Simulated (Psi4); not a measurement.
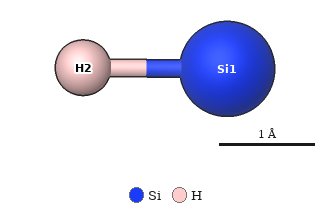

*The input geometry (ball-and-stick view, seen on its broad side; atoms are numbered from 1 in the order of the input).*

Bond lengths as drawn: H–Si 1.53 Å.

## SiH: geometry relaxation (part 1 of 2)

System: SiH, multiplicity 2, SMILES [SiH].
Method: B3LYP/def2-TZVP, UKS, dispersion D3(BJ) (Psi4 1.11).

The geometry comes from this level: PBE0-D4/def2-TZVP.

## The input (job.py)
```python
import psi4

psi4.set_memory('1600 MB')
psi4.set_num_threads(1)
psi4.core.set_output_file('run.log', False)

geom = psi4.geometry("""
0 2
Si     0.000000     0.000000    -0.007580
H      0.000000     0.000000     1.524140
units angstrom
""")

psi4.set_options({
    'reference': 'uks',
    'geom_maxiter': 60,
})

e_tot = psi4.optimize('b3lyp-d3(bj)/def2-TZVP')
print(f'b3lyp-d3(bj)/def2-TZVP energy: {e_tot:.10f} Eh')
geom.save_xyz_file('final.xyz', False)
```

Command:
```bash
python job.py
```

## The program's output
```
gradient() will perform analytic gradient computation.

   => Loading Basis Set <=

    Name: DEF2-TZVP
    Role: ORBITAL
    Keyword: BASIS

   => B3LYP-D3(BJ): Empirical Dispersion <=

        s6 =       1.000000
        s8 =       1.988900
        a1 =       0.398100
        a2 =       4.421100

         ---------------------------------------------------------
                                   SCF
                              UKS Reference
                        1 Threads,   1525 MiB Core
         ---------------------------------------------------------

  ==> Geometry <==

    Molecular point group: c2v
    Full point group: C_inf_v

    Geometry (in Angstrom), charge = 0, multiplicity = 2:

       Center              X                  Y                   Z               Mass
    ------------   -----------------  -----------------  -----------------  -----------------
         SI           0.000000000000     0.000000000000    -0.053259237182    27.976926534650
         H            0.000000000000     0.000000000000     1.478460762818     1.007825032230

  Running in c2v symmetry.

  Rotational constants: A = ************  B =      7.38622  C =      7.38622 [cm^-1]
  Rotational constants: A = ************  B = 221433.26922  C = 221433.26922 [MHz]
  Nuclear repulsion =    4.836707067466639

  Charge       = 0
  Multiplicity = 2
  Electrons    = 15
  Nalpha       = 8
  Nbeta        = 7

  ==> Algorithm <==

  SCF Algorithm Type is DF.
  DIIS enabled.
  MOM disabled.
  Fractional occupation disabled.
  Guess Type is SAD.
  Energy threshold   = 1.00e-08
  Density threshold  = 1.00e-08
  Integral threshold = 1.00e-12

  ==> Primary Basis <==

  Basis Set: DEF2-TZVP
    Blend: DEF2-TZVP
    Number of shells: 17
    Number of basis functions: 43
    Number of Cartesian functions: 48
    Spherical Harmonics?: true
    Max angular momentum: 3

  ==> DFT Potential <==

   => LibXC <=

    Version 7.1.2

   => Composite Functional: B3LYP-D3BJ2B <=

    B3LYP-d3bj2b Hyb-GGA Exchange-Correlation Functional

    Deriv               =              1
    GGA                 =           TRUE
    Meta                =          FALSE

    Exchange Hybrid     =           TRUE
    MP2 Hybrid          =          FALSE

   => Exchange Functionals <=

    0.0800   Slater exchange
    0.7200         Becke 88

   => Exact (HF) Exchange <=

    0.2000               HF

   => Correlation Functionals <=

    0.1900   Vosko, Wilk & Nusair (VWN5_RPA)
    0.8100   Lee, Yang & Parr

   => LibXC Density Thresholds  <==

    XC_HYB_GGA_XC_B3LYP:  1.00E-15

   => Molecular Quadrature <=

    Radial Scheme          =       TREUTLER
    Pruning Scheme         =           NONE
    Nuclear Scheme         =       TREUTLER

    Blocking Scheme        =         OCTREE
    BS radius alpha        =              1
    Pruning alpha          =              1
    Radial Points          =             75
    Spherical Points       =            302
    Total Points           =          43209
    Total Blocks           =            392
    Max Points             =            256
    Max Functions          =             43
    Weights Tolerance      =       1.00E-15

   => Loading Basis Set <=

    Name: (DEF2-TZVP AUX)
    Role: JKFIT
    Keyword: DF_BASIS_SCF

  ==> Integral Setup <==

  DFHelper Memory: AOs need 0.003 GiB; user supplied 1.067 GiB.
  SCF_SUBTYPE=INCORE selected. In-core MEM_DF algorithm will be used.
  Using in-core AOs.

  ==> MemDFJK: Density-Fitted J/K Matrices <==

    J tasked:                   Yes
    K tasked:                   Yes
    wK tasked:                   No
    Memory [MiB]:              1093
    Algorithm:                 Core
    Schwarz Cutoff:           1E-12
    Mask sparsity (%):       0.0000
    Fitting Condition:        1E-10

   => Auxiliary Basis Set <=

  Basis Set: (DEF2-TZVP AUX)
    Blend: DEF2-UNIVERSAL-JKFIT
    Number of shells: 44
    Number of basis functions: 146
    Number of Cartesian functions: 175
    Spherical Harmonics?: true
    Max angular momentum: 4

  Cached 100.0% of DFT collocation blocks in 0.050 [GiB].

  Minimum eigenvalue in the overlap matrix is 1.9821645168E-02.
  Reciprocal condition number of the overlap matrix is 5.0075675639E-03.
    Using symmetric orthogonalization.

  ==> Pre-Iterations <==

  SCF Guess: Superposition of Atomic Densities via on-the-fly atomic UHF (no occupation information).

   -------------------------
    Irrep   Nso     Nmo
   -------------------------
     A1        20      20
     A2         3       3
     B1        10      10
     B2        10      10
   -------------------------
    Total      43      43
   -------------------------

  ==> Iterations <==

                           Total Energy        Delta E     RMS |[F,P]|

   @DF-UKS iter SAD:  -289.62943071350708   -2.89629e+02   0.00000e+00
   @DF-UKS iter   1:  -289.98888109066871   -3.59450e-01   1.14528e-02 ADIIS/DIIS
   @DF-UKS iter   2:  -290.00830231527635   -1.94212e-02   6.46967e-03 ADIIS/DIIS
   @DF-UKS iter   3:  -290.01420920024430   -5.90688e-03   3.40349e-04 ADIIS/DIIS
   @DF-UKS iter   4:  -290.01424077535404   -3.15751e-05   5.38754e-05 DIIS
   @DF-UKS iter   5:  -290.01424355903458   -2.78368e-06   1.33918e-05 DIIS
   @DF-UKS iter   6:  -290.01424370002252   -1.40988e-07   5.93880e-06 DIIS
   @DF-UKS iter   7:  -290.01424372930597   -2.92835e-08   1.28255e-06 DIIS
   @DF-UKS iter   8:  -290.01424373239558   -3.08961e-09   2.98568e-07 DIIS
   @DF-UKS iter   9:  -290.01424373248886   -9.32801e-11   7.04169e-08 DIIS
   @DF-UKS iter  10:  -290.01424373249228   -3.41061e-12   8.46206e-09 DIIS
  Energy and wave function converged.

  ==> Post-Iterations <==

   Electrons on quadrature grid:
      Nalpha   =    7.9999998982 ; deviation = -1.018e-07
      Nbeta    =    6.9999998919 ; deviation = -1.081e-07
      Ntotal   =   14.9999997901 ; deviation = -2.099e-07

   @Spin Contamination Metric:   5.103712546E-03
   @S^2 Expected:                7.500000000E-01
   @S^2 Observed:                7.551037125E-01
   @S   Expected:                5.000000000E-01
   @S   Observed:                5.000000000E-01

    Orbital Energies [Eh]
    ---------------------

    Alpha Occupied:

       1A1   -66.146718     2A1    -5.302586     1B1    -3.665020
       1B2    -3.661625     3A1    -3.655033     4A1    -0.489469
       5A1    -0.281954     2B2    -0.191032

    Alpha Virtual:

       2B1    -0.124986     6A1     0.038437     7A1     0.150349
       3B2     0.182607     3B1     0.190378     4B2     0.193895
       8A1     0.195171     1A2     0.197710     4B1     0.199954
       9A1     0.203350    10A1     0.341081    11A1     0.473883
       2A2     0.926067    12A1     0.928824     5B1     0.929047
       5B2     0.929063     6B2     0.946381     6B1     0.947048
       7B2     0.984120    13A1     0.984486     7B1     0.985507
       3A2     0.990434    14A1     0.993571    15A1     1.143732
       8B2     1.201152     8B1     1.203187    16A1     1.316522
       9B1     1.861610     9B2     1.863179    17A1     2.211710
      18A1     2.615277    10B1     5.960736    10B2     5.963851
      19A1     6.048920    20A1     9.370857

    Beta Occupied:

       1A1   -66.143208     2A1    -5.299085     1B1    -3.663124
       3A1    -3.653074     1B2    -3.649724     4A1    -0.465358
       5A1    -0.270828

    Beta Virtual:

       2B1    -0.116415     2B2    -0.085008     6A1     0.046904
       7A1     0.154986     3B1     0.193306     4B1     0.201918
       8A1     0.202007     3B2     0.211953     4B2     0.224554
       1A2     0.233118     9A1     0.235868    10A1     0.348911
      11A1     0.481977     5B1     0.930007     6B1     0.947583
      12A1     0.947849     2A2     0.949898     5B2     0.952274
       6B2     0.971161    13A1     0.993329    14A1     1.015225
       3A2     1.015771     7B1     1.022792     7B2     1.023469
      15A1     1.155257     8B1     1.207770     8B2     1.236997
      16A1     1.322398     9B1     1.860870     9B2     1.871779
      17A1     2.212783    18A1     2.614840    10B1     5.964208
      10B2     5.986260    19A1     6.052545    20A1     9.378179

    Final Occupation by Irrep:
             A1    A2    B1    B2
    DOCC [     5,    0,    1,    1 ]
    SOCC [     0,    0,    0,    1 ]
    NA   [     5,    0,    1,    2 ]
    NB   [     5,    0,    1,    1 ]

  @DF-UKS Final Energy:  -290.01424373249228

   => Energetics <=

    Nuclear Repulsion Energy =              4.8367070674666390
    One-Electron Energy =                -410.9808440139069035
    Two-Electron Energy =                 133.2177859122232064
    DFT Exchange-Correlation Energy =     -17.0870852348654410
    Empirical Dispersion Energy =          -0.0008074634098067
    VV10 Nonlocal Energy =                  0.0000000000000000
    Total Energy =                       -290.0142437324922753

  UHF NO Occupations:
  HONO-2 :    4 A1 1.9998643
  HONO-1 :    5 A1 1.9975820
  HONO-0 :    2 B2 1.0000000
  LUNO+0 :    6 A1 0.0024180
  LUNO+1 :    7 A1 0.0001357
  LUNO+2 :    3 B2 0.0000008
  LUNO+3 :    2 B1 0.0000001

Computation Completed

Properties will be evaluated at   0.000000,   0.000000,   0.000000 [a0]

Properties computed using the SCF density matrix

 Multipole Moments:

 ------------------------------------------------------------------------------------
     Multipole            Electronic (a.u.)      Nuclear  (a.u.)        Total (a.u.)
 ------------------------------------------------------------------------------------

 L = 1.  Multiply by 2.5417464519 to convert [e a0] to [Debye]
 Dipole X            :          0.0000000            0.0000000            0.0000000
 Dipole Y            :          0.0000000            0.0000000            0.0000000
 Dipole Z            :         -1.3634127            1.3848507            0.0214380
 Magnitude           :                                                    0.0214380

 ------------------------------------------------------------------------------------

	total time  =          3 seconds =       0.05 minutes

         ------------------------------------------------------------
                                   SCF GRAD
         ------------------------------------------------------------

  ==> Geometry <==

    Molecular point group: c2v
    Full point group: C_inf_v

    Geometry (in Angstrom), charge = 0, multiplicity = 2:

       Center              X                  Y                   Z               Mass
    ------------   -----------------  -----------------  -----------------  -----------------
         SI           0.000000000000     0.000000000000    -0.053259237182    27.976926534650
         H            0.000000000000     0.000000000000     1.478460762818     1.007825032230

  Nuclear repulsion =    4.836707067466639

  ==> Basis Set <==

  Basis Set: DEF2-TZVP
    Blend: DEF2-TZVP
    Number of shells: 17
    Number of basis functions: 43
    Number of Cartesian functions: 48
    Spherical Harmonics?: true
    Max angular momentum: 3

  ==> DFJKGrad: Density-Fitted SCF Gradients <==

    Gradient:                    1
    J tasked:                  Yes
    K tasked:                  Yes
    wK tasked:                  No
    Integrals threads:           1
    Memory [MiB]:             1144
    Schwarz Cutoff:          1E-12
    Fitting Condition:       1E-10

   => Auxiliary Basis Set <=

  Basis Set: (DEF2-TZVP AUX)
    Blend: DEF2-UNIVERSAL-JKFIT
    Number of shells: 44
    Number of basis functions: 146
    Number of Cartesian functions: 175
    Spherical Harmonics?: true
    Max angular momentum: 4

  ==> DFT Potential <==

   => LibXC <=

    Version 7.1.2

   => Composite Functional: B3LYP-D3BJ2B <=

    B3LYP-d3bj2b Hyb-GGA Exchange-Correlation Functional

    Deriv               =              1
    GGA                 =           TRUE
    Meta                =          FALSE

    Exchange Hybrid     =           TRUE
    MP2 Hybrid          =          FALSE

   => Exchange Functionals <=

    0.0800   Slater exchange
    0.7200         Becke 88

   => Exact (HF) Exchange <=

    0.2000               HF

   => Correlation Functionals <=

    0.1900   Vosko, Wilk & Nusair (VWN5_RPA)
    0.8100   Lee, Yang & Parr

   => LibXC Density Thresholds  <==

    XC_HYB_GGA_XC_B3LYP:  1.00E-15

   => Molecular Quadrature <=

    Radial Scheme          =       TREUTLER
    Pruning Scheme         =           NONE
    Nuclear Scheme         =       TREUTLER

    Blocking Scheme        =         OCTREE
    BS radius alpha        =              1
    Pruning alpha          =              1
    Radial Points          =             75
    Spherical Points       =            302
    Total Points           =          43209
    Total Blocks           =            392
    Max Points             =            256
    Max Functions          =             43
    Weights Tolerance      =       1.00E-15

  -Total Gradient:
     Atom            X                  Y                   Z
    ------   -----------------  -----------------  -----------------
       1        0.000000000000     0.000000000000    -0.000573585646
       2        0.000000000000     0.000000000000     0.000572960167

	total time  =          0 seconds =       0.00 minutes

    			-----------------------------------------

    			 OPTKING 3.0: for geometry optimizations

    			        with contributions from

    			-----------------------------------------

	                            ===> Fragment 1 <==

	 Z (Atomic Numbers)          Masses                          Geom
	      14.000000            27.976927          0.00000000  0.00000000 -0.10064537
	       1.000000             1.007825          0.00000000  0.00000000  2.79388593

	 - Coordinate -           - BOHR/RAD -       - ANG/DEG -
	 R(1,2)           =         2.894531           1.531720

	        --- Internal Coordinate Step in ANG or DEG, aJ/ANG or AJ/DEG ---
	-------------------------------------------------------------------------------
	           Coordinate      Previous         Force          Change          New
	           ----------      --------        ------          ------        ------
	               R(1,2)       1.53172       -0.00472       -0.00195       1.52977
	-------------------------------------------------------------------------------

	                                 ==> Convergence Check <==

	Measures of convergence in internal coordinates in au.

	Criteria marked as inactive (o), active & met (*), and active & unmet ( ).
```

The Psi4 run behind this (2 atoms in its input) took 6 s on one thread of Intel Xeon 6975P-C (Granite Rapids). The host was shared with other jobs.
